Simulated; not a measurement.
# BaPbO3 (model cell, started as cubic perovskite with Pb in the octahedra), mode at q = (-0.5, -0.5, -0.5) of 163.4i cm⁻¹, pattern of space group no. 140: energy from the parent against largest atomic shift, fitted and tested on a withheld row

System: BaPbO3 (model cell, started as cubic perovskite with Pb in the octahedra), mode at q = (-0.5, -0.5, -0.5) of 163.4i cm⁻¹, pattern of space group no. 140, 2 Ba, 2 Pb and 6 O in the cell. Cell as run: a = 6.054, b = 6.054, c = 6.054 Å, angles 90.0, 60.0, 60.0°, 10 atoms. From the study “BaPbO3 (model cell, started as cubic perovskite with Pb in the octahedra): a soft mode frozen in”.

Method: DFT PBEsol, scalar-relativistic, plane waves, PAW; PAW set soft_1. Settings shared by all rows: cutoff 420 eV, 8×8×8 k-mesh, Methfessel-Paxton occupations, smearing width 0.2 eV. Each path keeps the symmetry of its pattern, so a lower phase may lie along a pattern not tried. Spin-orbit coupling is left out, which can matter for the heavy elements here. The starting cell was built on a prototype and not taken from a measurement, so the phase need not exist.

The table, with one value held back:

```
largest atomic shift (Å)  energy from the parent (meV/atom)
                       0                               0.00
                    0.04                              -0.47
                    0.08                              -1.83
                    0.14                                  ?
                    0.22                             -11.83
                    0.32                             -20.25
                    0.45                             -25.07
                     0.6                              -9.36
```

**Question.** What energy from the parent should the row at largest atomic shift = 0.14 Å hold? Fit a suitable law to the other rows.

**Law.** Measured from the parent, where it is zero, the energy is expanded in even powers of the amplitude, as for a mode whose two signs are alike. In symbols, E = c2 u² + c4 u⁴ + c6 u⁶, with energy from the parent in meV/atom.

**Fit.** Least squares on 6 rows gives c2 = -285.154, c4 = 896.951 and c6 = -491.938.

```
largest atomic shift (Å)  computed      fit  computed − fit
                    0.04     -0.47   -0.454          -0.016
                    0.08     -1.83   -1.788          -0.042
                    0.22    -11.83  -11.756          -0.074
                    0.32    -20.25  -20.323           0.073
                    0.45    -25.07  -25.048          -0.022
                     0.6     -9.36   -9.362           0.002
```

The quadratic term is negative, so the parent is unstable along this mode; the fit's minimum lies at u = 0.434 Å, 25.2 meV/atom down.

**Prediction.** At largest atomic shift = 0.14 Å the law predicts -5.248 meV/atom. The computed value is -5.34 meV/atom, 0.092 below the prediction (1.8 % of it). The row lies between fitted rows, so this is an interpolation. The miss is 2 times the rms residual of the fit, 0.047.

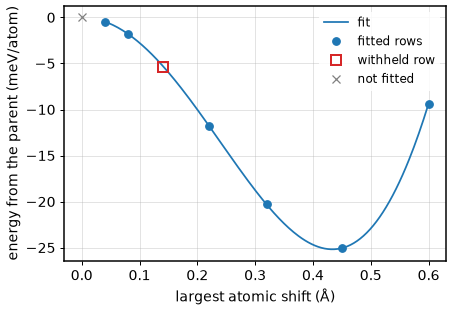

The rows, the fitted law and the withheld row.

Wall times in the study that this comes from, which may hold more runs than are used here (PBEsol, BaPbO3, cutoff 420 eV), all on 4 threads of Arm Neoverse V1, shared host:

| run | atoms | k-mesh | q-mesh | runs | wall time |
| --- | --- | --- | --- | --- | --- |
| SCF | 5 | 4×4×4 | – | 1 | 0.78 s |
| cell relaxation | 5 | 8×8×8 | – | 2 | 5.9 to 6.1 s each |
| DFPT phonons | 5 | 8×8×8 | – | 1 | 34 s |
| DFPT phonons | 5 | 8×8×8 | 4×4×4 | 1 | 13 min |
| SCF | 10 | 8×8×8 | – | 8 | 5.5 to 12 s each |

[Logs are printed without paths, hosts, clocks, repeated set-up lines and the standing remarks that a program may print on its own settings, such as how far it seeks lower states.]

[Hosts, paths, dates, database ids (printed as entryN), source tags and the programs' standing remarks are cut or masked in the printed files.]
